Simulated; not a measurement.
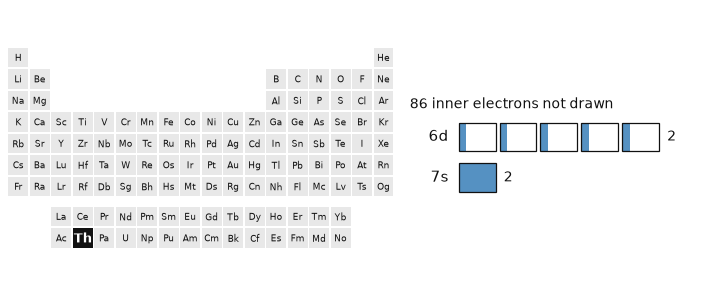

Fig. 1: Left, the place of thorium in the periodic table; right, the outer shells as the input fills them: a box for each of the 2l + 1 orbitals, shaded by the share of the shell that is filled, with the electron count at the right.

## Atomic calculation, with input and output: Th

- system: atomic thorium (Th) in the configuration [Rn] 6d2 7s2 (open shells shared over both j by 2j + 1).
- method: Dirac Kohn-Sham, PBE, spin-unpolarised, spherical densities, point nucleus (the in-house radial solver)

## Input file
```
Z 90
configuration [Rn] 6d2 7s2
relativity Dirac
functional pbe,pbe
spin unpolarised
j_filling average
nucleus point
c 137.035999084
mesh_step 0.05
max_iterations 79
```

Energies in input and log are in hartree, lengths in bohr.

The run was one of a batch that the task file lists, launched with:
```bash
python <driver script> task.json out
```

## The program's output
```
1s1/2   1   2.0000       -4035.69618154
2s1/2   1   2.0000        -747.49454469
2p1/2   1   2.0000        -720.08732232
2p3/2   1   4.0000        -593.85744399
3s1/2   1   2.0000        -187.29362019
3p1/2   1   2.0000        -174.88664988
3p3/2   1   4.0000        -145.97342745
3d3/2   1   4.0000        -126.24416587
3d5/2   1   6.0000        -120.31508253
4s1/2   1   2.0000         -47.07859367
4p1/2   1   2.0000         -41.53530526
4p3/2   1   4.0000         -34.08395667
4d3/2   1   4.0000         -25.23059386
4d5/2   1   6.0000         -23.85331860
4f5/2   1   6.0000         -12.24230035
4f7/2   1   8.0000         -11.89120237
5s1/2   1   2.0000         -10.36013418
5p1/2   1   2.0000          -8.25323016
5p3/2   1   4.0000          -6.54687999
5d3/2   1   4.0000          -3.47168382
5d5/2   1   6.0000          -3.22064204
6s1/2   1   2.0000          -1.67688397
6p1/2   1   2.0000          -1.07075996
6p3/2   1   4.0000          -0.78310107
6d3/2   1   0.8000          -0.12484626
6d5/2   1   1.2000          -0.10575894
7s1/2   1   2.0000          -0.16239543
Etot -26536.52218196555
Ekin 32189.48658215049
Encl -68195.90010602899
Eh 9929.430203634947
Exc -459.53886172200146
err 8.30402508558276e-10
it 15
```

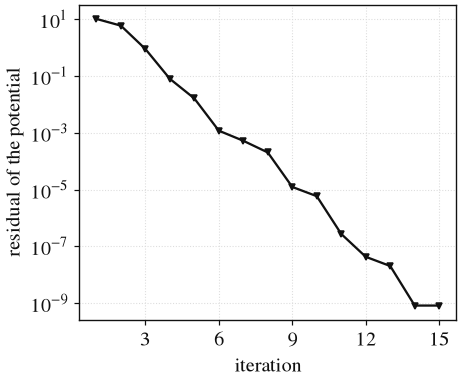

Fig. 2: Convergence: residual of the potential against the iteration. The residual falls almost steadily, with no more than small rises or pauses. It goes from 10 to 8.3×10⁻¹⁰ in 15 steps.

## Outcome

```
                       quantity                                                                 value
                        outcome                                                             converged
                   total energy                                                   −26536.5222 hartree
                 kinetic energy                                                    32189.4866 hartree
        electron–nucleus energy                                                   −68195.9001 hartree
                 Hartree energy                                                     9929.4302 hartree
    exchange–correlation energy                                                   −459.538862 hartree
radius at density 0.001 e/bohr³                                                             5.47 bohr
                 SCF iterations                                                                    15
                       hardware  1 thread of Arm Neoverse V2, 23 GiB of memory available, shared host
```

## What is odd here

A numerical setting was moved from its usual value: mesh step h = 0.05. The program ran to the end. Its total energy differs from that of the same run with the usual input (−26536.52255 hartree) by +0.00037 hartree, a small shift.

Timing: of two timed runs behind this, the shorter needed 0.04 s of wall time and the longer 0.2 s, on one thread of Arm Neoverse V2. The machines were shared with other jobs, which can slow a run.
